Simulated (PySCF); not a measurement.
# Excited-state calculation, with input and output: SiPNH6O2

SiPNH6O2, SMILES N[Si](O)(O)P, computed with TDDFT HSE06/def2-SVPD, vertical, gas phase, core orbitals frozen in the response (PySCF 2.14.0).

Some settings of this run were made unusual or wrong on purpose. The geometry comes from this level: GFN2-xTB.

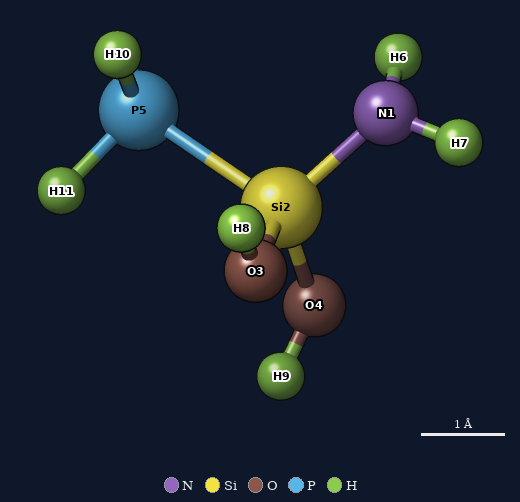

The structure (ball-and-stick view, seen on its broad side; atoms are numbered from 1 in the order of the input). Bond lengths as drawn: H–N 1.01 Å, H–O 0.95 Å, H–P 1.38 Å, N–Si 1.72 Å, O–Si 1.63 to 1.64 Å and P–Si 2.25 Å.

### Input file
```
{"job": {"kind": "uv", "xc": "HSE06", "basis": "def2-SVPD", "nstates": 12, "ntriplets": 5, "tda": false, "scf": {"diis": false, "level_shift": 0.9, "max_cycle": 65}}, "charge": 0, "multiplicity": 1}
N     -1.054817    -1.086056    -0.785763
Si    -0.163167     0.237408    -0.135852
O     -0.811817     0.671344     1.301903
O     -0.251578     1.580158    -1.049215
P      1.969388    -0.469520    -0.025899
H     -0.644990    -1.580249    -1.561212
H     -2.035826    -0.936317    -0.963543
H     -0.938418     0.005442     1.971430
H     -0.168574     2.436206    -0.637454
H      1.744162    -1.373088     0.997356
H      2.361062     0.517342     0.862286
```

The first line tells a small driver script what to run in PySCF; the rest is the geometry in Å.

Command:
```bash
OMP_NUM_THREADS=1 python <driver script> task.json out
```

### What the program printed
```
final grid: 89496 points
cycle   1  E = -838.7858106828  dE =  6.441e-01  |g| = 9.494e-01  |ddm| = 3.824e+00
cycle   2  E = -838.9914565766  dE = -2.056e-01  |g| = 3.469e-01  |ddm| = 1.532e+00
cycle   3  E = -839.0212719485  dE = -2.982e-02  |g| = 1.401e-01  |ddm| = 5.359e-01
cycle   4  E = -839.0284232717  dE = -7.151e-03  |g| = 7.229e-02  |ddm| = 2.913e-01
cycle   5  E = -839.0306328037  dE = -2.210e-03  |g| = 3.939e-02  |ddm| = 1.456e-01
cycle   6  E = -839.0314457621  dE = -8.130e-04  |g| = 2.455e-02  |ddm| = 9.140e-02
cycle   7  E = -839.0317812376  dE = -3.355e-04  |g| = 1.578e-02  |ddm| = 5.869e-02
cycle   8  E = -839.0319313333  dE = -1.501e-04  |g| = 1.068e-02  |ddm| = 4.061e-02
cycle   9  E = -839.0320023998  dE = -7.107e-05  |g| = 7.390e-03  |ddm| = 2.916e-02
cycle  10  E = -839.0320377198  dE = -3.532e-05  |g| = 5.234e-03  |ddm| = 2.143e-02
cycle  11  E = -839.0320558476  dE = -1.813e-05  |g| = 3.765e-03  |ddm| = 1.603e-02
cycle  12  E = -839.0320654583  dE = -9.611e-06  |g| = 2.747e-03  |ddm| = 1.210e-02
cycle  13  E = -839.0320706881  dE = -5.230e-06  |g| = 2.028e-03  |ddm| = 9.222e-03
cycle  14  E = -839.0320735866  dE = -2.899e-06  |g| = 1.513e-03  |ddm| = 7.074e-03
cycle  15  E = -839.0320752002  dE = -1.614e-06  |g| = 1.138e-03  |ddm| = 5.465e-03
cycle  16  E = -839.0320761155  dE = -9.153e-07  |g| = 8.631e-04  |ddm| = 4.248e-03
cycle  17  E = -839.0320766574  dE = -5.418e-07  |g| = 6.590e-04  |ddm| = 3.324e-03
cycle  18  E = -839.0320769674  dE = -3.101e-07  |g| = 5.063e-04  |ddm| = 2.614e-03
cycle  19  E = -839.0320769713  dE = -3.906e-09  |g| = 3.909e-04  |ddm| = 2.067e-03
cycle  20  E = -839.0320770854  dE = -1.140e-07  |g| = 3.033e-04  |ddm| = 1.640e-03
cycle  21  E = -839.0320771413  dE = -5.592e-08  |g| = 2.362e-04  |ddm| = 1.306e-03
cycle  22  E = -839.0320771834  dE = -4.213e-08  |g| = 1.846e-04  |ddm| = 1.043e-03
cycle  23  E = -839.0320772093  dE = -2.586e-08  |g| = 1.447e-04  |ddm| = 8.343e-04
cycle  24  E = -839.0320772252  dE = -1.596e-08  |g| = 1.137e-04  |ddm| = 6.684e-04
cycle  25  E = -839.0320772351  dE = -9.899e-09  |g| = 8.959e-05  |ddm| = 5.361e-04
cycle  26  E = -839.0320772413  dE = -6.156e-09  |g| = 7.070e-05  |ddm| = 4.303e-04
cycle  27  E = -839.0320772451  dE = -3.851e-09  |g| = 5.590e-05  |ddm| = 3.456e-04
cycle  28  E = -839.0320772475  dE = -2.413e-09  |g| = 4.426e-05  |ddm| = 2.776e-04
cycle  29  E = -839.0320772491  dE = -1.514e-09  |g| = 3.508e-05  |ddm| = 2.230e-04
cycle  30  E = -839.0320772500  dE = -9.488e-10  |g| = 2.784e-05  |ddm| = 1.792e-04
level shift removed, Fock matrix diagonalised once more
converged SCF energy = -839.0320772500

Static polarisability (au): isotropic 67.816, principal 61.943 64.478 77.028

Singlet excitations
state   eV       nm        f      main configurations
  1   6.1312    202.2   0.05580   H->L 0.98
  2   6.4679    191.7   0.00537   H->L+1 0.94
  3   6.7704    183.1   0.02946   H-1->L 0.94
  4   7.2389    171.3   0.02917   H->L+2 0.84, H->L+3 0.11
  5   7.3265    169.2   0.00241   H-1->L+1 0.81, H->L+3 0.10
  6   7.4075    167.4   0.14787   H->L+3 0.69, H-1->L+1 0.10
  7   7.5906    163.3   0.01951   H->L+4 0.69, H->L+5 0.18
  8   7.7229    160.5   0.04955   H-2->L 0.67, H->L+5 0.12, H->L+4 0.11
  9   7.7946    159.1   0.11384   H->L+5 0.59, H-2->L 0.23, H->L+4 0.09
 10   7.8983    157.0   0.01394   H-1->L+2 0.66, H-1->L+3 0.25
 11   8.0570    153.9   0.01092   H-1->L+3 0.60, H-1->L+2 0.26
 12   8.2210    150.8   0.00780   H-1->L+4 0.43, H-2->L+1 0.22, H->L+6 0.12

Triplet excitations (Tamm-Dancoff, eV): 5.6804 5.8487 6.0623 6.5218 6.9365
```

### What the run reported

```json
{"quantity": "outcome", "value": "converged"}
{"quantity": "total energy", "value": "−839.032077 hartree"}
{"quantity": "HOMO", "value": "−6.85 eV"}
{"quantity": "LUMO", "value": "−0.36 eV"}
{"quantity": "dipole moment", "value": "1.28 D"}
{"quantity": "mean polarisability", "value": "67.82 a.u."}
{"quantity": "lowest singlet excitation", "value": "6.13 eV"}
{"quantity": "hardware", "value": "1 CPU thread, shared host"}
{"quantity": "wall time", "value": "53 s"}
{"quantity": "peak memory", "value": "0.73 GiB"}
```

Some settings of this run were drawn to be unusual or wrong. It converged; results that depend on the unusual settings are not reference values.

Hardware: one thread of Arm Neoverse V1. The machine was shared with other jobs.
